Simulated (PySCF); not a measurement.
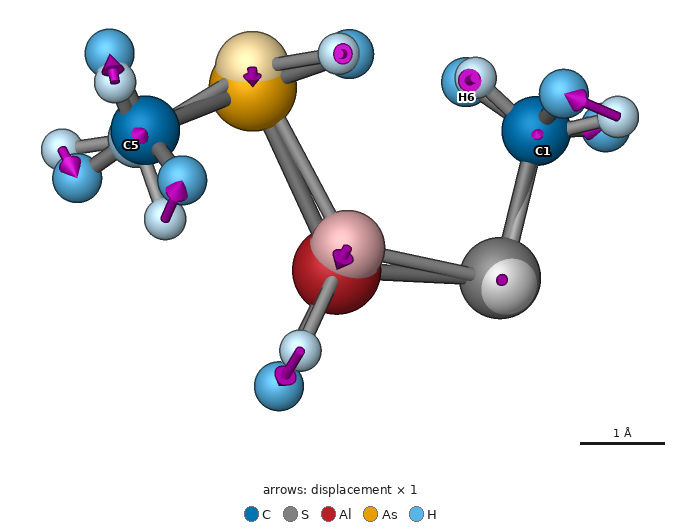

This is a relaxation of C$_{2}$H$_{8}$AlAsS. The starting structure is drawn faded, the final one solid; purple arrows show the displacements, at their true length. The two geometries are superimposed by the best rigid fit.

The picture is a ball-and-stick view, seen from a free direction.

The start comes from GFN2-xTB. Its atoms were then displaced at random by about 0.01 Å.

Method: PBE0-D3(BJ)/def2-SVP geometry optimisation, gas phase (PySCF 2.14.0, density-fitted response routines). 

Q: Describe the change and its energy.

A: The atom that moves furthest after the best rigid fit is an H atom (0.87 Å). By element the largest moves are H 0.87 Å, Al 0.37 Å, C 0.26 Å, As 0.25 Å, S 0.12 Å. Near-neighbour distances that change, for instance: Al–H 1.547 → 1.588 Å, As–C 1.951 → 1.986 Å, C–H 1.072 → 1.098 Å, C–H 1.114 → 1.099 Å. Among the angles between lasting bonds that change: S–Al–As 127.1° → 118.2°, Al–As–H 81.6° → 90.6°, Al–As–C 90.3° → 97.9°. Among other motions, groups turn about C–S by about 40°, As–C by about 25°, Al–As by about 25°. The energy falls by 17.3 kJ/mol in 16 geometry steps. Cost: 2.7 min on 1 thread of Arm Neoverse V1, on a shared host.
